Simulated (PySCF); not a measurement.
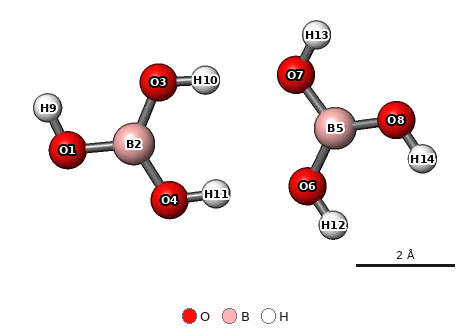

**Figure 1.** The structure (ball-and-stick view, seen at a tilt; atoms are numbered from 1 in the order of the input). Sticks are drawn by distance; a stretched bond gets none, so the picture shows separate pieces.

## NMR shielding calculation of B2H6O6

System: B2H6O6.
Method: GIAO PBE0/pcSseg-1 NMR shielding, non-relativistic, gas phase (PySCF 2.14.0).

The geometry comes from this level: PBE0-D3(BJ)/def2-SVP. Figures and captions count atoms from 1; the log counts them from 0 in places.

**Input**
```
{"job": {"kind": "nmr", "xc": "PBE0", "basis": "pcSseg-1"}, "charge": 0, "multiplicity": 1}
O      3.560547    -0.399033    -0.669302
B      2.218802    -0.309290    -0.418631
O      1.819798    -0.096219     0.874167
O      1.384103    -0.440118    -1.487260
B     -1.903072     0.224606     0.267217
O     -1.425610    -0.179743    -0.949839
O     -0.991910     0.188229     1.282037
O     -3.168146     0.649582     0.532352
H      4.051127    -0.292229     0.150137
H      0.863691    -0.033918     1.009712
H      0.444367    -0.386575    -1.271747
H     -2.030684    -0.145096    -1.693821
H     -1.353848     0.486627     2.122147
H     -3.780321     0.661893    -0.206872
```

The first line tells a small driver script what to run in PySCF; the rest is the geometry in Å.

Machine: 1 CPU thread, shared host.

Launch command:
```bash
OMP_NUM_THREADS=1 python <driver script> task.json out
```

**The program's output**
```
coarse grid: 12408 points
cycle   1  E = -503.9722927399  dE =  1.233e+00  |g| = 1.386e+00  |ddm| = 3.093e+00
cycle   2  E = -503.7669901480  dE =  2.053e-01  |g| = 1.782e+00  |ddm| = 1.563e+00
cycle   3  E = -504.3020158467  dE = -5.350e-01  |g| = 6.474e-02  |ddm| = 8.948e-01
cycle   4  E = -504.3026264061  dE = -6.106e-04  |g| = 3.368e-02  |ddm| = 5.295e-02
cycle   5  E = -504.3028000354  dE = -1.736e-04  |g| = 1.182e-02  |ddm| = 2.127e-02
cycle   6  E = -504.3028233451  dE = -2.331e-05  |g| = 1.993e-03  |ddm| = 6.926e-03
cycle   7  E = -504.3028240644  dE = -7.193e-07  |g| = 3.611e-04  |ddm| = 1.372e-03
final grid: 121896 points
cycle   8  E = -504.4030116791  dE = -5.704e-05  |g| = 8.831e-03  |ddm| = 1.776e-02
cycle   9  E = -504.4030035516  dE =  8.128e-06  |g| = 1.131e-02  |ddm| = 8.932e-03
cycle  10  E = -504.4030242564  dE = -2.070e-05  |g| = 3.573e-04  |ddm| = 5.065e-03
cycle  11  E = -504.4030242731  dE = -1.669e-08  |g| = 2.328e-04  |ddm| = 3.761e-04
cycle  12  E = -504.4030242821  dE = -8.984e-09  |g| = 6.720e-05  |ddm| = 1.411e-04
cycle  13  E = -504.4030242829  dE = -7.899e-10  |g| = 8.840e-06  |ddm| = 4.065e-05
```

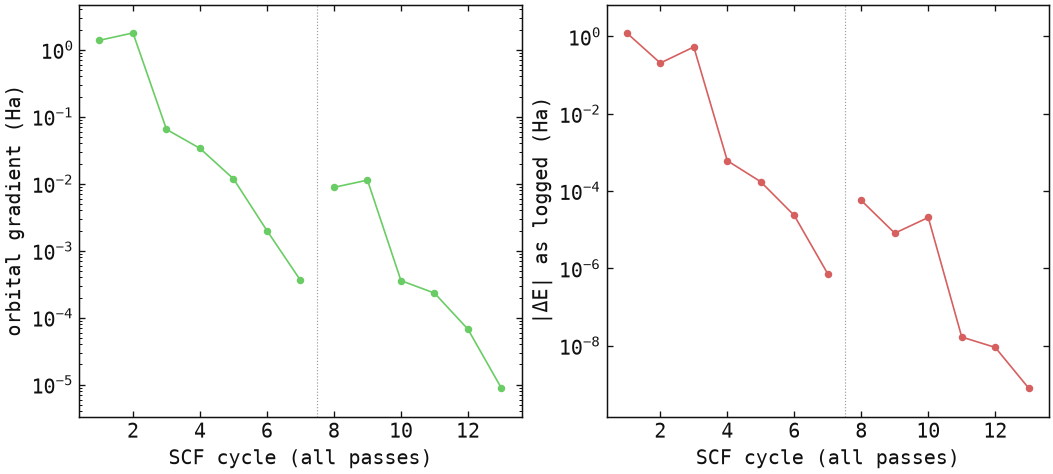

**Figure 2.** Convergence of the self-consistent field: orbital gradient and size of the energy change against the SCF cycle. The dotted line marks the change from a coarse to the final integration grid. The first 7 cycles use a coarse grid, the final grid takes over at cycle 8, and the field converges after 13 cycles in all.

```
converged SCF energy = -504.4030242829

GIAO shielding tensors (ppm)
atom      isotropic    diamagn.    paramagn.     s11        s22        s33       span
  0 O      256.784     384.409    -127.625    192.830    275.472    302.050    109.220
  1 B       81.546     196.903    -115.357     75.698     81.510     87.430     11.731
  2 O      249.879     393.889    -144.010    191.864    263.150    294.623    102.759
  3 O      254.121     391.534    -137.414    192.342    279.943    290.077     97.736
  4 B       82.328     195.839    -113.511     77.016     82.781     87.187     10.170
  5 O      251.130     391.755    -140.625    196.797    263.775    292.818     96.021
  6 O      253.050     391.051    -138.001    192.501    272.682    293.967    101.465
  7 O      249.720     384.201    -134.481    184.613    267.508    297.040    112.427
  8 H       28.980      30.800      -1.820     22.031     25.947     38.961     16.930
  9 H       25.871      34.059      -8.188     14.378     19.469     43.765     29.387
 10 H       26.219      33.808      -7.589     14.812     20.244     43.602     28.790
 11 H       28.544      31.789      -3.245     21.346     24.657     39.631     18.285
 12 H       27.933      30.402      -2.469     20.434     24.503     38.862     18.428
 13 H       28.512      29.746      -1.234     21.842     24.082     39.612     17.770
```

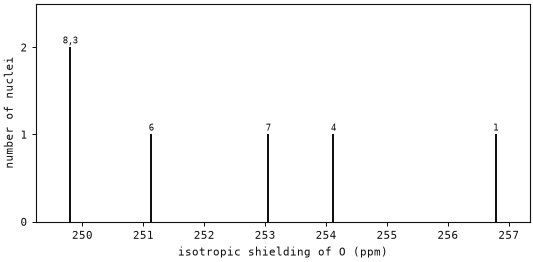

**Figure 3.** Isotropic shieldings of the oxygen nuclei in this fixed geometry, labelled by atom number; shielding grows to the right, so chemical shift grows to the left. The least shielded is O8 (249.7 ppm), the most shielded O1 (256.8 ppm).

**Summary**

| quantity | value |
| --- | --- |
| outcome | converged |
| total energy | −504.403024 hartree |
| HOMO | −8.21 eV |
| LUMO | −0.20 eV |
| dipole moment | 7.34 D |
| isotropic shielding, O | 249.7 to 256.8 ppm |
| isotropic shielding, B | 81.5 to 82.3 ppm |
| isotropic shielding, H | 25.9 to 29.0 ppm |
| wall time | 17 s |
| peak memory | 0.9 GiB |

Hardware: one thread of Arm Neoverse V2. The machine was shared with other jobs.
